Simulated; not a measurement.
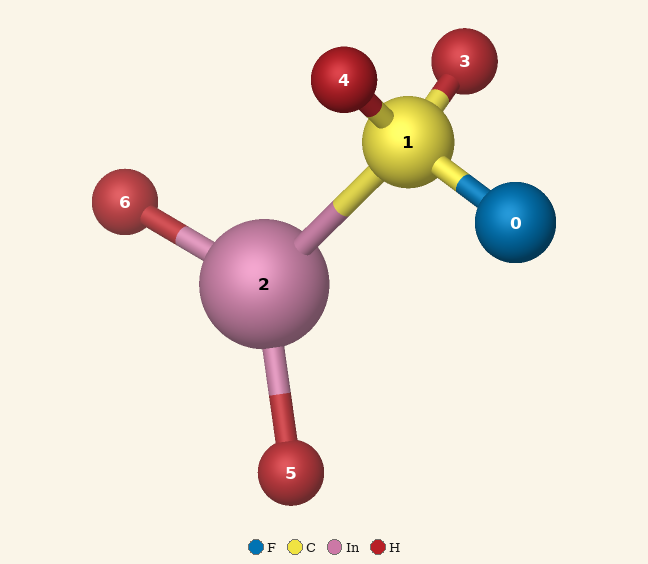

The picture shows the input geometry. Atoms are numbered from 0, in the order of the input.

Input:

```yaml
crystal:
  periodic: [false, false, false]
  atoms:
    - {symbol: F, position_ang: [-1.859588, 0.101347, -0.630860]}
    - {symbol: C, position_ang: [-0.644387, -0.562184, -0.497111]}
    - {symbol: In, position_ang: [0.821247, 0.628510, 0.592385]}
    - {symbol: H, position_ang: [-0.278532, -0.804231, -1.500804]}
    - {symbol: H, position_ang: [-0.831566, -1.511030, 0.017236]}
    - {symbol: H, position_ang: [0.397798, 2.190915, 1.177843]}
    - {symbol: H, position_ang: [2.395029, -0.043327, 0.841322]}
basis:
  gaussian: {orbitals: def2-SVP}
hamiltonian: {xc: {name: r2SCAN}, dispersion: d3bjatm}
md: {timestep: 2 fs, n_steps: 50, ensemble: nve, temperature: 1500, initial_velocities: maxwell_boltzmann, seed: 458}
```

Command:

```sh
dft run in.yaml --threads 2 --pin off --events-out ev --progress --plain --max-ram 4352MiB
```

Result (its end):

```
mean field -8987.51625785 eV, -330.2851305186 hartree, gradient 2.4e-5 eV, S^2 0.000000; 1 other end points of the search recorded, 0 dependent functions left out
the calculation of the forces begins
reference -8987.51627242 eV, -330.2851310541 hartree; 20, 20 occupied and 54, 54 virtual orbitals, 854 factors
md step    50: t =   100.00 fs  T =   459.3 K  F+E_penalty+E_count = -8987.54142161 eV  E_kin = 0.296829 eV  conserved = -8987.24459228 eV  (26 SCF iters, 3 dispersion substeps)
Total energy: -8987.54143618 eV, -330.2860558053 hartree
Atom 0 at    -1.867907     0.074880    -0.605846 Å, force    -0.093122     0.445694    -0.121902 eV/Å
Atom 1 at    -0.613866    -0.520993    -0.536201 Å, force    -0.877114    -1.637401    -0.174198 eV/Å
Atom 2 at     0.817578     0.629231     0.601284 Å, force     0.691981    -4.606330    -0.778192 eV/Å
Atom 3 at    -0.180872    -0.562270    -1.568848 Å, force    -0.057105     0.143741     0.181631 eV/Å
Atom 4 at    -0.843488    -1.611889    -0.302328 Å, force     0.673931     0.857112     0.063696 eV/Å
Atom 5 at     0.610598     2.082232     0.641495 Å, force    -0.841947     5.141400     0.507174 eV/Å
Atom 6 at     2.307525    -0.149818     0.745962 Å, force     0.503376    -0.344216     0.321790 eV/Å
Dipole moment:     0.248507    -0.047114     0.146504 e Å
```

The run converged.

The run behind this (7 atoms in its input) took 1.8 min of wall time on 2 threads of Intel Xeon at 2.7 GHz. The host was shared, and the program was a development build.
